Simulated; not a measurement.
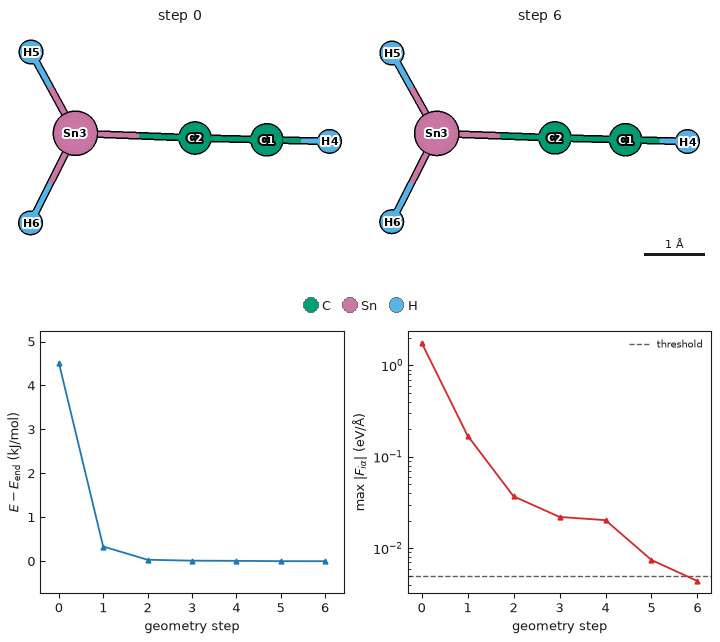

First and last geometry of a relaxation of C₂H₃Sn (multiplicity 2), with the history of the run. The picture is a ball-and-stick view, seen face on.

The start comes from PBE-D4/def2-SVP.

Level of theory: UKS PBE0-D4/def2-TZVP. Set-up: force threshold 0.005 eV/Å; at most 150 steps.

### What do the curves and the structures tell?

It converged. The atom that moves furthest after the best rigid fit is H4 (0.040 Å). By element the largest moves are H 0.040 Å, Sn 0.036 Å, C 0.023 Å. Near-neighbour distances that change, for instance: Sn3–H5 1.742 → 1.714 Å, C2–Sn3 2.107 → 2.081 Å, C1–C2 1.233 → 1.209 Å, C1–H4 1.083 → 1.066 Å. The energy falls by 4.52 kJ/mol in 6 geometry steps. Largest force component: 1.8 eV/Å at the start, 0.0044 eV/Å at the end. The run took roughly 50 core-seconds on a shared host.
